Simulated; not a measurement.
# Into the barrier: Os/LiH/Os

The density of states of Os/LiH/Os, layer by layer along the current (PBE). Dotted lines bound the barrier, the dashed one is the Fermi level; the scale's end colour stands for higher values too. The parts are Os hcp (0001), LiH rock salt (111) and Os hcp (0001). To fit on one net, parts of the stack are strained in the plane by up to 3.1 %. Spin–orbit coupling is left out. The barrier's end planes leave it with Li₅H₄ in the cell rather than whole units of LiH. The stack stands between vacuum, so its outermost layers are free surfaces.

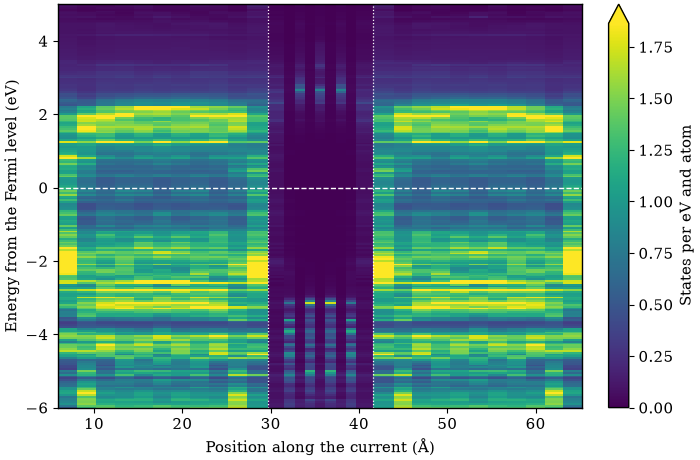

Within 0.15 eV of the Fermi level the layers inside both electrodes have about 0.66 states per eV and atom; the barrier's first layer has 0.066 (Li), its last one 0.067 (Li), and those between them 0.0012 to 0.0073 (H) and 0.0010 to 0.0040 (Li). States of a metal reach a little way into an insulator beside it; here few of them are left in the middle.

Values given without a source come from calculations.

Run time: 3.6 min on 4 threads of AMD EPYC 7R32 (Zen 2), shared host (SCF, transmission and DOS, PBE, Li5H4Os22, 31 atoms, k-mesh 12×12×1, cutoff 420 eV).
